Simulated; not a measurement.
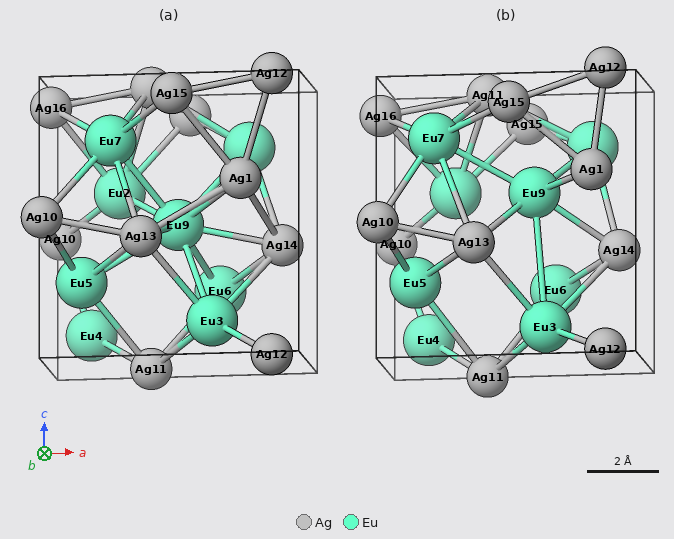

The structure of a defect cell of composition EuAg before (left) and after (right) a relaxation, at one scale.

The picture is a ball-and-stick view of the cell of the calculation (origin shifted), seen from a free direction.

Atoms near the defect were shaken at random by about 0.03 Å in each direction, so part of the fall in energy undoes that.

All numbers below come from DFT r2SCAN, scalar-relativistic, plane waves, PAW.

Input file:
```yaml
crystal:
  lattice:
    - [0.0, -4.7246197941, -6.1287380929]
    - [0.0, -4.7246197941, 6.1287380929]
    - [-7.9693404347, 0.0, 0.0]
  atoms:
    - { symbol: Ag, position: [0.3085448608, 0.4452955839, 0.1769612613] }
    - { symbol: Eu, position: [0.8077978954, 0.941374408, 0.1736501515], spin: 7.62 }
    - { symbol: Eu, position: [0.1912252622, 0.560297079, 0.6816065008], spin: 7.62 }
    - { symbol: Eu, position: [0.6911365275, 0.0588634725, 0.679756493], spin: 7.62 }
    - { symbol: Eu, position: [0.688064053, 0.5608860563, 0.82865974], spin: 7.62 }
    - { symbol: Eu, position: [0.1868483161, 0.063056264, 0.8247446783], spin: 7.62 }
    - { symbol: Eu, position: [0.8087581894, 0.4335187326, 0.3209040168], spin: 7.62 }
    - { symbol: Eu, position: [0.3073983583, 0.939496582, 0.3233384726], spin: 7.62 }
    - { symbol: Eu, position: [0.0512906479, 0.6866602372, 0.0349089773], spin: 7.0 }
    - { symbol: Ag, position: [0.5614622405, 0.1885377595, 0.0355169357] }
    - { symbol: Ag, position: [0.9385377595, 0.8114622405, 0.5355169357] }
    - { symbol: Ag, position: [0.4385377595, 0.3114622405, 0.5355169357] }
    - { symbol: Ag, position: [0.9339152783, 0.3121519897, 0.9684686846] }
    - { symbol: Ag, position: [0.4438960731, 0.8077286401, 0.9623314634] }
    - { symbol: Ag, position: [0.0614622405, 0.1885377595, 0.4644830643] }
    - { symbol: Ag, position: [0.5614622405, 0.6885377595, 0.4644830643] }
basis:
  ecutwfc: 500
  xc_grid: 3
kpoints:
  mp_grid: { grid: [3, 3, 3], shift: [0.0, 0.0, 0.0] }
hamiltonian:
  xc: r2scan
scf:
  occupations: { method: gaussian, width: 0.05 }
  lower_state_search: "off"
output:
  forces: true
  stress: false
  eigenvalues: true
  populations: true
  write_density: true
  write_potential: true
  elf: true
  volumetric_format: npy
magnetization:
  spin_polarized: true
relax:
  adjacent_minimum: "off"
  f_tol: 0.03
  max_steps: 40
```

Launched with:
```bash
dft run input.yaml --threads 8 --pin off --max-ram 14336MiB --backend cpu --events-out ev --progress --plain --runs-dir out
```

Q: Summarise the run.

A: Eu9 moves most: 1.25 Å along [2 −2 3]. By element the largest moves are Eu 1.25 Å, Ag 0.77 Å. The lattice vectors keep their values. Near-neighbour distances that change, for instance: Eu5–Eu9 3.187 → 4.254 Å, Eu6–Eu9 3.292 → 4.254 Å, Ag1–Eu8 4.082 → 3.131 Å, Ag1–Eu7 4.060 → 3.132 Å. New bonds form, among them: Ag1–Eu7 (4.06 → 3.13 Å), Ag1–Eu8 (4.08 → 3.13 Å). Bonds break, among them: Eu5–Eu9 (3.19 → 4.25 Å). Among the angles between lasting bonds that change: Eu7–Eu9–Ag14 134.7° → 172.0°, Ag1–Eu9–Eu8 74.8° → 104.6°, Ag1–Eu9–Eu7 75.9° → 104.6°. Over 9 geometry steps the energy falls by 0.906 eV per cell of the calculation. Largest force component: 0.59 eV/Å at the start, 0.0058 eV/Å at the end. The run took 17 min on 8 threads of Intel(R) Xeon(R) Platinum 8488C (Sapphire Rapids) (shared host), peak memory 7.1 GiB.

Limits of the set-up: the periodic images lie only 7.7 Å apart, so the values are limited by the cell's size; 4f states are treated without a Hubbard U.
